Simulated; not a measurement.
**Molecular dynamics, with input and output: CH6InNO (part 1 of 5)**

The run: molecular dynamics of CH6InNO. Method and program: RKS PBE/def2-SVP.

It belongs to a series of runs on one base structure; here: dynamics from the highest image of the converged band. Figures and captions count atoms from 1; the log counts them from 0 in places.

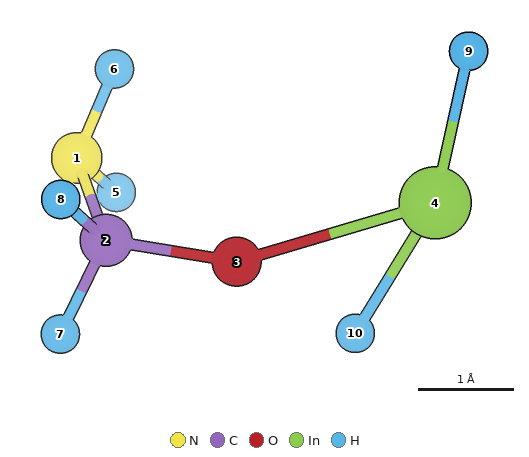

*The input geometry (ball-and-stick view, seen at a tilt; atoms are numbered from 1 in the order of the input). Sticks mark near contacts.*

Bond lengths as drawn: C–H 1.11 to 1.12 Å, C–N 1.44 Å, C–O 1.42 Å, H–In 1.78 to 1.80 Å, H–N 1.03 Å and In–O 2.19 Å.

Results in brief

| quantity | value |
| --- | --- |
| outcome | finished |
| mean temperature over the second half | 928 K |
| trajectory | 200 steps, 100 fs |
| ensemble | nve |
| temperature in the input | 300.0 K |
| time step | 0.5 fs |
| potential energy (last step) | −9834.7676 eV |
| mean-field energy (last step) | −9834.7676 eV |
| largest force (length of the vector) (last step) | 3.832 eV/Å |
| hardware | 2 threads of Intel Xeon @ 2.50GHz (Skylake/Cascade Lake), 16 GiB of memory available, shared host |
| wall time | 6.9 min (CPU time 13 min) |
| peak memory | 0.15 GiB |

So short a trajectory is not equilibrated.

The input
```yaml
crystal:
  periodic: [false, false, false]
  atoms:
    - { symbol: "N", position_ang: [-1.611148, -0.549618, -0.029554] }
    - { symbol: C, position_ang: [-0.266912, -1.067494, -0.062759] }
    - { symbol: O, position_ang: [0.785812, -0.131008, -0.248117] }
    - { symbol: In, position_ang: [1.818876, 1.772702, 0.105491] }
    - { symbol: H, position_ang: [-1.824588, -0.04893, -0.90187] }
    - { symbol: H, position_ang: [-1.718877, 0.12721, 0.737246] }
    - { symbol: H, position_ang: [-0.20915, -1.822386, -0.88092] }
    - { symbol: H, position_ang: [-0.085023, -1.606323, 0.898441] }
    - { symbol: H, position_ang: [1.765179, 2.499881, 1.726266] }
    - { symbol: H, position_ang: [1.428932, 0.774966, -1.341226] }
basis:
  gaussian: { orbitals: def2-SVP }
hamiltonian:
  xc: pbe
md:
  timestep: 0.5
  n_steps: 200
  ensemble: nve
  temperature: 300.0
  initial_velocities: maxwell_boltzmann
  seed: 12494
```

Launched with:
```bash
dft run input.yaml --threads 2 --pin off --max-ram 3072MiB --backend cpu --events-out ev --progress --plain --runs-dir out
```

The program's output
```
Engine: dft, x86_64-unknown-linux-gnu
Functional definition: PBE
  parameter kappa = 0.804
  parameter beta = 0.06672455060314922
  exchange = pbe_x(kappa = kappa, mu = beta*pi^2/3)
  correlation = pbe_c(beta = beta)
1137 factors; their error is unknown
mean field evaluation 1: about -9821.6570 eV, gradient 7.4e1 eV
mean field evaluation 2: about -9619.4265 eV, gradient 2.3e2 eV
mean field evaluation 4: about -9827.4402 eV, gradient 5.7e1 eV
mean field evaluation 8: about -9834.4497 eV, gradient 3.4e-1 eV
mean field evaluation 16: about -9834.4081 eV, gradient 9.2e-4 eV
mean field -9834.40814908 eV, -361.4078334774 hartree, gradient 1.4e-5 eV, S^2 0.000000; 0 other end points of the search recorded, 0 dependent functions left out
the calculation of the forces begins
reference -9834.40819435 eV, -361.4078351410 hartree; 24, 24 occupied and 74, 74 virtual orbitals, 1137 factors
md step     0: t =     0.00 fs  T =   300.0 K  F+E_penalty+E_count = -9834.40814908 eV  E_kin = 0.310224 eV  conserved = -9834.09792508 eV  (31 SCF iters)
these checks for a lower state are left out or cut short: starts, cluster_reference, orbital_swaps, neighbouring_geometries, increment
1137 factors; their error is unknown
mean field -9834.39610707 eV, -361.4073909416 hartree, gradient 9.2e-6 eV, S^2 0.000000; 0 other end points of the search recorded, 0 dependent functions left out
the calculation of the forces begins
reference -9834.39615238 eV, -361.4073926069 hartree; 24, 24 occupied and 74, 74 virtual orbitals, 1137 factors
md step     1: t =     0.50 fs  T =   288.6 K  F+E_penalty+E_count = -9834.39610707 eV  E_kin = 0.298392 eV  conserved = -9834.09771470 eV  (33 SCF iters)
[... from here on the SCF iterations and repeated set-up lines of each step are left out, up to the last step ...]
md step     2: t =     1.00 fs  T =   258.1 K  F+E_penalty+E_count = -9834.36388719 eV  E_kin = 0.266902 eV  conserved = -9834.09698557 eV  (33 SCF iters)
md step     3: t =     1.50 fs  T =   219.6 K  F+E_penalty+E_count = -9834.32307825 eV  E_kin = 0.227074 eV  conserved = -9834.09600464 eV  (33 SCF iters)
md step     4: t =     2.00 fs  T =   187.3 K  F+E_penalty+E_count = -9834.28893992 eV  E_kin = 0.193711 eV  conserved = -9834.09522929 eV  (33 SCF iters)
md step     5: t =     2.50 fs  T =   172.5 K  F+E_penalty+E_count = -9834.27343037 eV  E_kin = 0.178382 eV  conserved = -9834.09504873 eV  (33 SCF iters)
md step     6: t =     3.00 fs  T =   177.8 K  F+E_penalty+E_count = -9834.27938274 eV  E_kin = 0.183869 eV  conserved = -9834.09551336 eV  (33 SCF iters)
md step     7: t =     3.50 fs  T =   196.7 K  F+E_penalty+E_count = -9834.29970483 eV  E_kin = 0.203385 eV  conserved = -9834.09631990 eV  (33 SCF iters)
md step     8: t =     4.00 fs  T =   217.4 K  F+E_penalty+E_count = -9834.32184828 eV  E_kin = 0.224794 eV  conserved = -9834.09705382 eV  (33 SCF iters)
md step     9: t =     4.50 fs  T =   228.9 K  F+E_penalty+E_count = -9834.33410815 eV  E_kin = 0.236675 eV  conserved = -9834.09743313 eV  (33 SCF iters)
md step    10: t =     5.00 fs  T =   225.1 K  F+E_penalty+E_count = -9834.33011961 eV  E_kin = 0.232738 eV  conserved = -9834.09738129 eV  (33 SCF iters)
md step    11: t =     5.50 fs  T =   206.3 K  F+E_penalty+E_count = -9834.31027108 eV  E_kin = 0.213299 eV  conserved = -9834.09697250 eV  (33 SCF iters)
md step    12: t =     6.00 fs  T =   178.2 K  F+E_penalty+E_count = -9834.28067785 eV  E_kin = 0.184315 eV  conserved = -9834.09636270 eV  (33 SCF iters)
md step    13: t =     6.50 fs  T =   149.9 K  F+E_penalty+E_count = -9834.25073498 eV  E_kin = 0.154985 eV  conserved = -9834.09574954 eV  (33 SCF iters)
md step    14: t =     7.00 fs  T =   130.2 K  F+E_penalty+E_count = -9834.22995791 eV  E_kin = 0.134625 eV  conserved = -9834.09533307 eV  (33 SCF iters)
md step    15: t =     7.50 fs  T =   125.3 K  F+E_penalty+E_count = -9834.22481265 eV  E_kin = 0.129559 eV  conserved = -9834.09525399 eV  (33 SCF iters)
md step    16: t =     8.00 fs  T =   136.3 K  F+E_penalty+E_count = -9834.23652506 eV  E_kin = 0.140992 eV  conserved = -9834.09553259 eV  (33 SCF iters)
md step    17: t =     8.50 fs  T =   159.3 K  F+E_penalty+E_count = -9834.26076750 eV  E_kin = 0.164706 eV  conserved = -9834.09606165 eV  (33 SCF iters)
md step    18: t =     9.00 fs  T =   186.3 K  F+E_penalty+E_count = -9834.28932844 eV  E_kin = 0.192671 eV  conserved = -9834.09665793 eV  (32 SCF iters)
md step    19: t =     9.50 fs  T =   208.8 K  F+E_penalty+E_count = -9834.31300714 eV  E_kin = 0.215881 eV  conserved = -9834.09712573 eV  (33 SCF iters)
md step    20: t =    10.00 fs  T =   219.9 K  F+E_penalty+E_count = -9834.32473513 eV  E_kin = 0.227433 eV  conserved = -9834.09730202 eV  (33 SCF iters)
md step    21: t =    10.50 fs  T =   217.6 K  F+E_penalty+E_count = -9834.32211840 eV  E_kin = 0.225009 eV  conserved = -9834.09710930 eV  (33 SCF iters)
md step    22: t =    11.00 fs  T =   204.9 K  F+E_penalty+E_count = -9834.30854173 eV  E_kin = 0.211920 eV  conserved = -9834.09662140 eV  (33 SCF iters)
md step    23: t =    11.50 fs  T =   189.3 K  F+E_penalty+E_count = -9834.29186297 eV  E_kin = 0.195777 eV  conserved = -9834.09608646 eV  (33 SCF iters)
md step    24: t =    12.00 fs  T =   178.7 K  F+E_penalty+E_count = -9834.28054588 eV  E_kin = 0.184743 eV  conserved = -9834.09580281 eV  (33 SCF iters)
md step    25: t =    12.50 fs  T =   177.2 K  F+E_penalty+E_count = -9834.27916789 eV  E_kin = 0.183268 eV  conserved = -9834.09590000 eV  (33 SCF iters)
md step    26: t =    13.00 fs  T =   183.9 K  F+E_penalty+E_count = -9834.28644940 eV  E_kin = 0.190199 eV  conserved = -9834.09625016 eV  (33 SCF iters)
md step    27: t =    13.50 fs  T =   193.8 K  F+E_penalty+E_count = -9834.29705735 eV  E_kin = 0.200443 eV  conserved = -9834.09661451 eV  (33 SCF iters)
md step    28: t =    14.00 fs  T =   201.5 K  F+E_penalty+E_count = -9834.30516243 eV  E_kin = 0.208325 eV  conserved = -9834.09683696 eV  (33 SCF iters)
md step    29: t =    14.50 fs  T =   203.2 K  F+E_penalty+E_count = -9834.30697541 eV  E_kin = 0.210093 eV  conserved = -9834.09688218 eV  (33 SCF iters)
md step    30: t =    15.00 fs  T =   198.0 K  F+E_penalty+E_count = -9834.30152822 eV  E_kin = 0.204767 eV  conserved = -9834.09676158 eV  (33 SCF iters)
md step    31: t =    15.50 fs  T =   187.7 K  F+E_penalty+E_count = -9834.29058985 eV  E_kin = 0.194094 eV  conserved = -9834.09649601 eV  (33 SCF iters)
md step    32: t =    16.00 fs  T =   176.1 K  F+E_penalty+E_count = -9834.27824707 eV  E_kin = 0.182097 eV  conserved = -9834.09615039 eV  (33 SCF iters)
md step    33: t =    16.50 fs  T =   168.2 K  F+E_penalty+E_count = -9834.26977056 eV  E_kin = 0.173916 eV  conserved = -9834.09585480 eV  (33 SCF iters)
md step    34: t =    17.00 fs  T =   168.1 K  F+E_penalty+E_count = -9834.26957727 eV  E_kin = 0.173829 eV  conserved = -9834.09574818 eV  (33 SCF iters)
md step    35: t =    17.50 fs  T =   177.2 K  F+E_penalty+E_count = -9834.27914377 eV  E_kin = 0.183258 eV  conserved = -9834.09588622 eV  (33 SCF iters)
md step    36: t =    18.00 fs  T =   193.4 K  F+E_penalty+E_count = -9834.29619893 eV  E_kin = 0.199996 eV  conserved = -9834.09620284 eV  (33 SCF iters)
md step    37: t =    18.50 fs  T =   212.0 K  F+E_penalty+E_count = -9834.31575899 eV  E_kin = 0.219207 eV  conserved = -9834.09655246 eV  (33 SCF iters)
md step    38: t =    19.00 fs  T =   227.9 K  F+E_penalty+E_count = -9834.33241114 eV  E_kin = 0.235634 eV  conserved = -9834.09677710 eV  (32 SCF iters)
md step    39: t =    19.50 fs  T =   238.0 K  F+E_penalty+E_count = -9834.34281538 eV  E_kin = 0.246061 eV  conserved = -9834.09675426 eV  (33 SCF iters)
md step    40: t =    20.00 fs  T =   242.9 K  F+E_penalty+E_count = -9834.34761418 eV  E_kin = 0.251177 eV  conserved = -9834.09643751 eV  (33 SCF iters)
md step    41: t =    20.50 fs  T =   247.7 K  F+E_penalty+E_count = -9834.35204065 eV  E_kin = 0.256125 eV  conserved = -9834.09591542 eV  (33 SCF iters)
md step    42: t =    21.00 fs  T =   260.1 K  F+E_penalty+E_count = -9834.36437413 eV  E_kin = 0.268934 eV  conserved = -9834.09544014 eV  (33 SCF iters)
md step    43: t =    21.50 fs  T =   286.9 K  F+E_penalty+E_count = -9834.39199219 eV  E_kin = 0.296668 eV  conserved = -9834.09532427 eV  (33 SCF iters)
md step    44: t =    22.00 fs  T =   329.7 K  F+E_penalty+E_count = -9834.43669128 eV  E_kin = 0.340976 eV  conserved = -9834.09571505 eV  (33 SCF iters)
md step    45: t =    22.50 fs  T =   383.1 K  F+E_penalty+E_count = -9834.49256327 eV  E_kin = 0.396116 eV  conserved = -9834.09644739 eV  (32 SCF iters)
md step    46: t =    23.00 fs  T =   436.5 K  F+E_penalty+E_count = -9834.54847944 eV  E_kin = 0.451331 eV  conserved = -9834.09714835 eV  (32 SCF iters)
md step    47: t =    23.50 fs  T =   479.9 K  F+E_penalty+E_count = -9834.59369164 eV  E_kin = 0.496205 eV  conserved = -9834.09748630 eV  (32 SCF iters)
md step    48: t =    24.00 fs  T =   508.3 K  F+E_penalty+E_count = -9834.62292781 eV  E_kin = 0.525588 eV  conserved = -9834.09734010 eV  (32 SCF iters)
md step    49: t =    24.50 fs  T =   523.7 K  F+E_penalty+E_count = -9834.63837511 eV  E_kin = 0.541565 eV  conserved = -9834.09680982 eV  (32 SCF iters)
md step    50: t =    25.00 fs  T =   533.9 K  F+E_penalty+E_count = -9834.64823461 eV  E_kin = 0.552097 eV  conserved = -9834.09613719 eV  (33 SCF iters)
md step    51: t =    25.50 fs  T =   548.7 K  F+E_penalty+E_count = -9834.66301698 eV  E_kin = 0.567420 eV  conserved = -9834.09559673 eV  (33 SCF iters)
md step    52: t =    26.00 fs  T =   576.2 K  F+E_penalty+E_count = -9834.69125511 eV  E_kin = 0.595861 eV  conserved = -9834.09539390 eV  (33 SCF iters)
md step    53: t =    26.50 fs  T =   619.6 K  F+E_penalty+E_count = -9834.73626012 eV  E_kin = 0.640668 eV  conserved = -9834.09559236 eV  (33 SCF iters)
md step    54: t =    27.00 fs  T =   675.9 K  F+E_penalty+E_count = -9834.79506508 eV  E_kin = 0.698963 eV  conserved = -9834.09610198 eV  (33 SCF iters)
md step    55: t =    27.50 fs  T =   737.9 K  F+E_penalty+E_count = -9834.85975909 eV  E_kin = 0.763024 eV  conserved = -9834.09673523 eV  (33 SCF iters)
md step    56: t =    28.00 fs  T =   796.0 K  F+E_penalty+E_count = -9834.92039371 eV  E_kin = 0.823101 eV  conserved = -9834.09729233 eV  (33 SCF iters)
md step    57: t =    28.50 fs  T =   841.9 K  F+E_penalty+E_count = -9834.96817293 eV  E_kin = 0.870551 eV  conserved = -9834.09762163 eV  (33 SCF iters)
md step    58: t =    29.00 fs  T =   870.7 K  F+E_penalty+E_count = -9834.99796544 eV  E_kin = 0.900335 eV  conserved = -9834.09763087 eV  (31 SCF iters)
md step    59: t =    29.50 fs  T =   882.5 K  F+E_penalty+E_count = -9835.00984367 eV  E_kin = 0.912557 eV  conserved = -9834.09728667 eV  (33 SCF iters)
md step    60: t =    30.00 fs  T =   882.8 K  F+E_penalty+E_count = -9835.00955199 eV  E_kin = 0.912904 eV  conserved = -9834.09664786 eV  (33 SCF iters)
md step    61: t =    30.50 fs  T =   881.4 K  F+E_penalty+E_count = -9835.00739858 eV  E_kin = 0.911481 eV  conserved = -9834.09591769 eV  (33 SCF iters)
md step    62: t =    31.00 fs  T =   889.2 K  F+E_penalty+E_count = -9835.01493302 eV  E_kin = 0.919516 eV  conserved = -9834.09541687 eV  (33 SCF iters)
md step    63: t =    31.50 fs  T =   913.4 K  F+E_penalty+E_count = -9835.03998793 eV  E_kin = 0.944572 eV  conserved = -9834.09541572 eV  (33 SCF iters)
md step    64: t =    32.00 fs  T =   954.2 K  F+E_penalty+E_count = -9835.08263731 eV  E_kin = 0.986703 eV  conserved = -9834.09593383 eV  (33 SCF iters)
md step    65: t =    32.50 fs  T =  1004.0 K  F+E_penalty+E_count = -9835.13492984 eV  E_kin = 1.038212 eV  conserved = -9834.09671821 eV  (33 SCF iters)
md step    66: t =    33.00 fs  T =  1051.4 K  F+E_penalty+E_count = -9835.18469194 eV  E_kin = 1.087267 eV  conserved = -9834.09742480 eV  (33 SCF iters)
md step    67: t =    33.50 fs  T =  1086.0 K  F+E_penalty+E_count = -9835.22081228 eV  E_kin = 1.123003 eV  conserved = -9834.09780905 eV  (33 SCF iters)
md step    68: t =    34.00 fs  T =  1101.8 K  F+E_penalty+E_count = -9835.23717115 eV  E_kin = 1.139388 eV  conserved = -9834.09778273 eV  (33 SCF iters)
md step    69: t =    34.50 fs  T =  1099.3 K  F+E_penalty+E_count = -9835.23417305 eV  E_kin = 1.136790 eV  conserved = -9834.09738282 eV  (33 SCF iters)
md step    70: t =    35.00 fs  T =  1084.5 K  F+E_penalty+E_count = -9835.21820307 eV  E_kin = 1.121463 eV  conserved = -9834.09674056 eV  (32 SCF iters)
md step    71: t =    35.50 fs  T =  1067.0 K  F+E_penalty+E_count = -9835.19947883 eV  E_kin = 1.103413 eV  conserved = -9834.09606576 eV  (32 SCF iters)
md step    72: t =    36.00 fs  T =  1057.0 K  F+E_penalty+E_count = -9835.18866393 eV  E_kin = 1.093062 eV  conserved = -9834.09560176 eV  (32 SCF iters)
md step    73: t =    36.50 fs  T =  1061.3 K  F+E_penalty+E_count = -9835.19304661 eV  E_kin = 1.097514 eV  conserved = -9834.09553261 eV  (32 SCF iters)
md step    74: t =    37.00 fs  T =  1081.0 K  F+E_penalty+E_count = -9835.21370199 eV  E_kin = 1.117806 eV  conserved = -9834.09589585 eV  (32 SCF iters)
md step    75: t =    37.50 fs  T =  1110.6 K  F+E_penalty+E_count = -9835.24495660 eV  E_kin = 1.148401 eV  conserved = -9834.09655582 eV  (32 SCF iters)
md step    76: t =    38.00 fs  T =  1140.4 K  F+E_penalty+E_count = -9835.27652524 eV  E_kin = 1.179267 eV  conserved = -9834.09725828 eV  (32 SCF iters)
md step    77: t =    38.50 fs  T =  1160.2 K  F+E_penalty+E_count = -9835.29749758 eV  E_kin = 1.199773 eV  conserved = -9834.09772482 eV  (32 SCF iters)
md step    78: t =    39.00 fs  T =  1163.3 K  F+E_penalty+E_count = -9835.30066956 eV  E_kin = 1.202913 eV  conserved = -9834.09775686 eV  (31 SCF iters)
md step    79: t =    39.50 fs  T =  1149.1 K  F+E_penalty+E_count = -9835.28559909 eV  E_kin = 1.188277 eV  conserved = -9834.09732168 eV  (32 SCF iters)
md step    80: t =    40.00 fs  T =  1124.1 K  F+E_penalty+E_count = -9835.25902269 eV  E_kin = 1.162419 eV  conserved = -9834.09660362 eV  (32 SCF iters)
md step    81: t =    40.50 fs  T =  1098.5 K  F+E_penalty+E_count = -9835.23192564 eV  E_kin = 1.135969 eV  conserved = -9834.09595659 eV  (32 SCF iters)
md step    82: t =    41.00 fs  T =  1081.6 K  F+E_penalty+E_count = -9835.21414308 eV  E_kin = 1.118433 eV  conserved = -9834.09570980 eV  (32 SCF iters)
md step    83: t =    41.50 fs  T =  1076.8 K  F+E_penalty+E_count = -9835.20942794 eV  E_kin = 1.113486 eV  conserved = -9834.09594223 eV  (31 SCF iters)
md step    84: t =    42.00 fs  T =  1080.9 K  F+E_penalty+E_count = -9835.21423028 eV  E_kin = 1.117786 eV  conserved = -9834.09644440 eV  (32 SCF iters)
md step    85: t =    42.50 fs  T =  1086.8 K  F+E_penalty+E_count = -9835.22075638 eV  E_kin = 1.123855 eV  conserved = -9834.09690176 eV  (32 SCF iters)
md step    86: t =    43.00 fs  T =  1087.5 K  F+E_penalty+E_count = -9835.22170690 eV  E_kin = 1.124604 eV  conserved = -9834.09710306 eV  (32 SCF iters)
md step    87: t =    43.50 fs  T =  1079.8 K  F+E_penalty+E_count = -9835.21361811 eV  E_kin = 1.116607 eV  conserved = -9834.09701072 eV  (32 SCF iters)
md step    88: t =    44.00 fs  T =  1064.6 K  F+E_penalty+E_count = -9835.19760731 eV  E_kin = 1.100890 eV  conserved = -9834.09671697 eV  (32 SCF iters)
md step    89: t =    44.50 fs  T =  1046.0 K  F+E_penalty+E_count = -9835.17803789 eV  E_kin = 1.081661 eV  conserved = -9834.09637706 eV  (32 SCF iters)
md step    90: t =    45.00 fs  T =  1028.9 K  F+E_penalty+E_count = -9835.16012532 eV  E_kin = 1.063978 eV  conserved = -9834.09614682 eV  (31 SCF iters)
md step    91: t =    45.50 fs  T =  1016.7 K  F+E_penalty+E_count = -9835.14750727 eV  E_kin = 1.051389 eV  conserved = -9834.09611793 eV  (32 SCF iters)
md step    92: t =    46.00 fs  T =  1010.1 K  F+E_penalty+E_count = -9835.14080413 eV  E_kin = 1.044534 eV  conserved = -9834.09627035 eV  (32 SCF iters)
md step    93: t =    46.50 fs  T =  1007.0 K  F+E_penalty+E_count = -9835.13786136 eV  E_kin = 1.041369 eV  conserved = -9834.09649232 eV  (31 SCF iters)
md step    94: t =    47.00 fs  T =  1004.5 K  F+E_penalty+E_count = -9835.13537916 eV  E_kin = 1.038714 eV  conserved = -9834.09666543 eV  (33 SCF iters)
md step    95: t =    47.50 fs  T =   999.9 K  F+E_penalty+E_count = -9835.13069326 eV  E_kin = 1.033950 eV  conserved = -9834.09674279 eV  (33 SCF iters)
md step    96: t =    48.00 fs  T =   992.0 K  F+E_penalty+E_count = -9835.12257557 eV  E_kin = 1.025831 eV  conserved = -9834.09674462 eV  (33 SCF iters)
md step    97: t =    48.50 fs  T =   981.0 K  F+E_penalty+E_count = -9835.11108148 eV  E_kin = 1.014397 eV  conserved = -9834.09668458 eV  (33 SCF iters)
md step    98: t =    49.00 fs  T =   967.9 K  F+E_penalty+E_count = -9835.09741013 eV  E_kin = 1.000881 eV  conserved = -9834.09652944 eV  (31 SCF iters)
md step    99: t =    49.50 fs  T =   955.4 K  F+E_penalty+E_count = -9835.08426206 eV  E_kin = 0.987991 eV  conserved = -9834.09627065 eV  (33 SCF iters)
md step   100: t =    50.00 fs  T =   947.4 K  F+E_penalty+E_count = -9835.07572742 eV  E_kin = 0.979704 eV  conserved = -9834.09602345 eV  (33 SCF iters)
md step   101: t =    50.50 fs  T =   947.2 K  F+E_penalty+E_count = -9835.07542560 eV  E_kin = 0.979431 eV  conserved = -9834.09599442 eV  (33 SCF iters)
md step   102: t =    51.00 fs  T =   954.7 K  F+E_penalty+E_count = -9835.08349959 eV  E_kin = 0.987207 eV  conserved = -9834.09629272 eV  (33 SCF iters)
md step   103: t =    51.50 fs  T =   965.4 K  F+E_penalty+E_count = -9835.09513094 eV  E_kin = 0.998336 eV  conserved = -9834.09679514 eV  (31 SCF iters)
md step   104: t =    52.00 fs  T =   972.1 K  F+E_penalty+E_count = -9835.10244298 eV  E_kin = 1.005217 eV  conserved = -9834.09722625 eV  (32 SCF iters)
md step   105: t =    52.50 fs  T =   968.3 K  F+E_penalty+E_count = -9835.09864471 eV  E_kin = 1.001288 eV  conserved = -9834.09735651 eV  (31 SCF iters)
md step   106: t =    53.00 fs  T =   952.0 K  F+E_penalty+E_count = -9835.08158073 eV  E_kin = 0.984463 eV  conserved = -9834.09711756 eV  (32 SCF iters)
```
